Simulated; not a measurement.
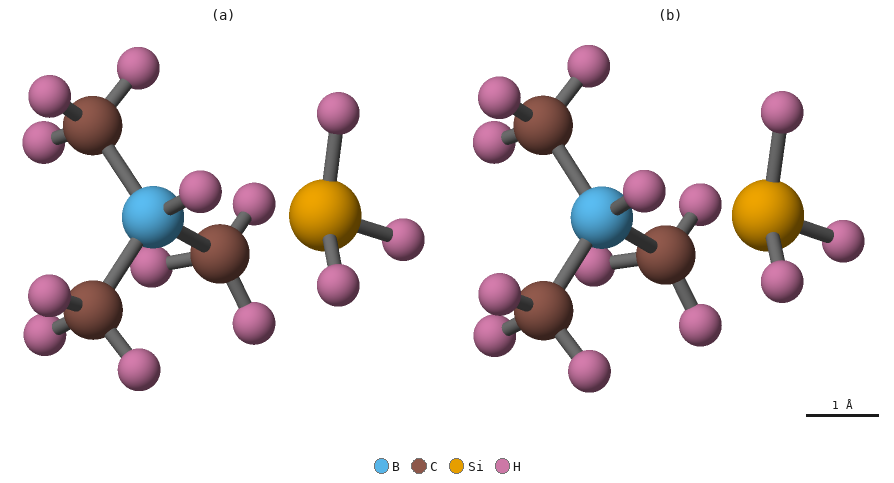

The structure of C$_{3}$H$_{13}$BSi before (left) and after (right) a constrained relaxation, at one scale.

A ball-and-stick model, seen at a tilt.

The reaction that was planned forms B1–H6, C2–Si5 and breaks B1–C2, Si5–H6 (atoms numbered from 1 in input order).

Theory: RKS PBE0-D4/def2-SVP. Set-up: held fixed: the distance between atoms 1 (B) and 6 (H), the distance between atoms 2 (C) and 5 (Si), the distance between atoms 1 (B) and 2 (C), the distance between atoms 5 (Si) and 6 (H), counting from 1; force threshold 0.04 eV/Å; at most 150 steps.

**What changed between the two?**

The energy falls by 0.143 eV in 3 geometry steps. The largest force component left free by the constraints goes from 0.6 to 0.024 eV/Å. An H atom moves most after the best rigid fit: 0.12 Å. Largest moves by element: H 0.12 Å, Si 0.06 Å, C 0.05 Å, B 0.03 Å. Some distances before and after: B–Si 2.422 → 2.337 Å, H–Si 1.457 → 1.490 Å, C–H 1.090 → 1.105 Å, H–Si 1.487 → 1.501 Å. Bond angles that change, for instance: H–Si–H 123.8° → 116.2°, C–B–H 116.0° → 121.3°, B–C–H 86.6° → 82.8°. The run took roughly 50 core-seconds on a shared host.

Hardware used: 4 threads of AMD EPYC 7R13. The machine was shared with other jobs. The program was a development build.
